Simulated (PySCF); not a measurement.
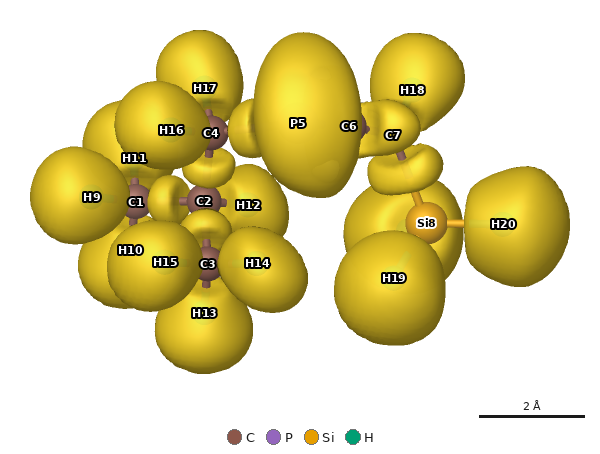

Figure. C₆H₁₃PSi (SMILES CC(C)CP=C=C[SiH3]). Isosurface of the ELF at 0.75 (yellow), seen at a tilt. Only the valence region is drawn (cores and ρ < 0.01 e/Å³ removed).

Geometry: GFN2-xTB.

Theory: PBE0/pcSseg-1, SCF density, gas phase, non-relativistic (PySCF 2.14.0).

```xyz
21

C    -2.2518    1.1885   -0.3751
C    -1.1462    0.1591   -0.1489
C    -1.2844   -0.9999   -1.1308
C    -1.1933   -0.3469    1.2920
P     0.2283   -1.5060    1.7329
C     1.4780   -0.4780    1.4625
C     2.5173    0.2313    1.1513
Si    3.2722    0.2896   -0.5830
H    -3.2283    0.7423   -0.1960
H    -2.2249    1.5546   -1.3989
H    -2.1328    2.0367    0.2957
H    -0.1761    0.6436   -0.3152
H    -1.2150   -0.6446   -2.1565
H    -0.4941   -1.7317   -0.9660
H    -2.2448   -1.4956   -1.0006
H    -2.1200   -0.9026    1.4625
H    -1.1734    0.4910    1.9936
H     2.9885    0.8648    1.8952
H     2.4855   -0.5438   -1.4893
H     4.6562   -0.1820   -0.5011
H     3.2503    1.6880   -1.0247
```

Identify the bonds, lone pairs and shells in this picture.

The surface consists of four regions between bonded C–C atoms (shared pairs), one region between bonded C–P atoms (shared pairs), one region between bonded C–Si atoms (shared pairs), 13 regions around hydrogen nuclei and one region on P in which the atom's valence shell and bonds are merged.

Values along some short contacts:
C–C (1.30 Å): the ELF peaks at about 0.90 between the atoms: a short, multiple covalent bond. C–P (1.64 Å): the ELF peaks at about 0.90 between the atoms: localised, covalent bonding.

Run time: the PBE0/pcSseg-1 NMR shielding run behind this (21 atoms in its input) took 43 s of wall time on one thread of Arm Neoverse V2, with a peak memory of 0.92 GiB. The host was shared with other jobs, which can slow a run.
